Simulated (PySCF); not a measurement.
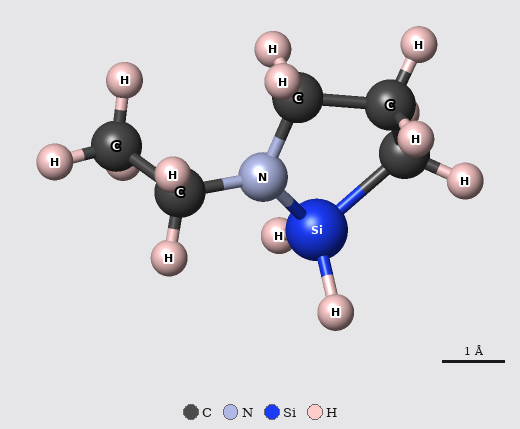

The structure as given in the input (ball-and-stick view, seen at a tilt).

**NMR shielding calculation of C5H13NSi**

- system: C5H13NSi, SMILES CCN1CCC[SiH2]1
- method: GIAO revPBE/pcSseg-1 NMR shielding, non-relativistic, gas phase (PySCF 2.14.0)

Some settings of this run were made unusual or wrong on purpose. The geometry comes from this level: GFN2-xTB.

**Input file**
```
{"job": {"kind": "nmr", "xc": "revPBE", "basis": "pcSseg-1", "pop": false, "scf": {"guess": "1e", "max_cycle": 71}}, "charge": 0, "multiplicity": 1}
C      2.577557    -0.088494    -0.096677
C      1.445879     0.351473    -1.027024
N      0.134880     0.126552    -0.486784
C     -0.303223     0.996170     0.586144
C     -1.809408     0.794580     0.726170
C     -2.087977    -0.703694     0.617016
Si    -0.791529    -1.308224    -0.633304
H      2.553962     0.481696     0.828715
H      2.469756    -1.143592     0.141969
H      3.540472     0.069208    -0.575827
H      1.513331    -0.206497    -1.964221
H      1.561218     1.419241    -1.255395
H     -0.061717     2.035765     0.335533
H      0.198859     0.752646     1.533383
H     -2.173237     1.217641     1.664310
H     -2.306967     1.310028    -0.096958
H     -3.117464    -0.890474     0.322618
H     -1.941648    -1.184978     1.583786
H     -0.156083    -2.560223    -0.188850
H     -1.251808    -1.458144    -2.017640
```

The first line tells a small driver script what to run in PySCF; the rest is the geometry in Å.

Launch command:
```bash
OMP_NUM_THREADS=1 python <driver script> task.json out
```

**Output**
```
final grid: 148800 points
cycle   1  E = -308.2270088546  dE =  7.897e+01  |g| = 1.734e+01  |ddm| = 8.924e+01
cycle   2  E = -338.8737587265  dE = -3.065e+01  |g| = 2.725e+01  |ddm| = 9.008e+01
cycle   3  E = -469.8481859558  dE = -1.310e+02  |g| = 1.583e+01  |ddm| = 1.958e+01
cycle   4  E = -502.4031443002  dE = -3.255e+01  |g| = 1.046e+01  |ddm| = 1.484e+01
cycle   5  E = -455.6296190904  dE =  4.677e+01  |g| = 1.274e+01  |ddm| = 3.295e+01
cycle   6  E = -506.2723200169  dE = -5.064e+01  |g| = 8.598e+00  |ddm| = 3.514e+01
cycle   7  E = -516.6949788483  dE = -1.042e+01  |g| = 6.843e+00  |ddm| = 2.574e+01
cycle   8  E = -529.1320664777  dE = -1.244e+01  |g| = 5.033e+00  |ddm| = 2.280e+01
cycle   9  E = -541.9868389624  dE = -1.285e+01  |g| = 1.310e+00  |ddm| = 1.416e+01
cycle  10  E = -542.1187022544  dE = -1.319e-01  |g| = 1.104e+00  |ddm| = 2.176e+00
cycle  11  E = -542.4080882860  dE = -2.894e-01  |g| = 2.553e-01  |ddm| = 1.266e+00
cycle  12  E = -542.4231453851  dE = -1.506e-02  |g| = 1.142e-01  |ddm| = 3.916e-01
cycle  13  E = -542.4257124974  dE = -2.567e-03  |g| = 5.601e-02  |ddm| = 1.797e-01
cycle  14  E = -542.4264297105  dE = -7.172e-04  |g| = 1.816e-02  |ddm| = 7.697e-02
cycle  15  E = -542.4265039673  dE = -7.426e-05  |g| = 7.088e-03  |ddm| = 2.421e-02
cycle  16  E = -542.4265148645  dE = -1.090e-05  |g| = 1.421e-03  |ddm| = 6.381e-03
cycle  17  E = -542.4265153791  dE = -5.146e-07  |g| = 3.030e-04  |ddm| = 1.720e-03
cycle  18  E = -542.4265153989  dE = -1.986e-08  |g| = 1.059e-04  |ddm| = 3.445e-04
cycle  19  E = -542.4265154015  dE = -2.525e-09  |g| = 3.043e-05  |ddm| = 1.169e-04
cycle  20  E = -542.4265154016  dE = -9.845e-11  |g| = 2.180e-05  |ddm| = 5.145e-05
converged SCF energy = -542.4265154016

GIAO shielding tensors (ppm)
atom      isotropic    diamagn.    paramagn.     s11        s22        s33       span
  0 C      167.727     247.699     -79.972    149.681    171.154    182.346     32.666
  1 C      133.872     242.304    -108.432    108.243    129.631    163.742     55.499
  2 N      213.455     329.227    -115.771    171.545    204.612    264.209     92.664
  3 C      124.469     246.220    -121.752     91.319    125.794    156.293     64.973
  4 C      151.496     248.549     -97.052    132.980    155.604    165.904     32.924
  5 C      168.753     253.169     -84.416    147.845    166.173    192.240     44.395
  6 Si     373.123     883.084    -509.961    328.543    355.093    435.734    107.192
  7 H       30.223      30.846      -0.623     25.629     30.300     34.740      9.111
  8 H       30.811      30.759       0.051     26.719     30.053     35.660      8.941
  9 H       30.949      28.004       2.945     27.046     27.836     37.963     10.917
 10 H       28.411      30.374      -1.964     22.951     28.234     34.046     11.094
 11 H       28.647      30.243      -1.595     23.217     28.633     34.092     10.874
 12 H       29.063      31.569      -2.506     24.950     27.890     34.351      9.401
 13 H       28.349      32.679      -4.330     23.059     27.971     34.017     10.958
 14 H       29.670      29.812      -0.142     24.953     27.487     36.570     11.617
 15 H       29.878      31.297      -1.418     25.152     28.125     36.358     11.206
 16 H       30.567      29.696       0.870     26.115     27.585     38.000     11.884
 17 H       30.673      31.663      -0.990     26.617     28.006     37.395     10.778
 18 H       26.656      30.754      -4.097     23.004     24.728     32.236      9.232
 19 H       26.782      30.757      -3.975     23.103     24.193     33.049      9.947
```

**Outcome**

```tsv
quantity	value
outcome	converged
total energy	−542.426515 hartree
HOMO	−4.78 eV
LUMO	0.11 eV
dipole moment	0.72 D
isotropic shielding, C	124.5 to 168.8 ppm
isotropic shielding, N	213.5 ppm
isotropic shielding, Si	373.1 ppm
isotropic shielding, H	26.7 to 30.9 ppm
hardware	1 CPU thread, shared host
wall time	59 s
peak memory	0.79 GiB
```

**Diagnosis**

Some settings of this run were drawn to be unusual or wrong. It converged; results that depend on the unusual settings are not reference values.

Hardware: one thread of Arm Neoverse V1. The machine was shared with other jobs.
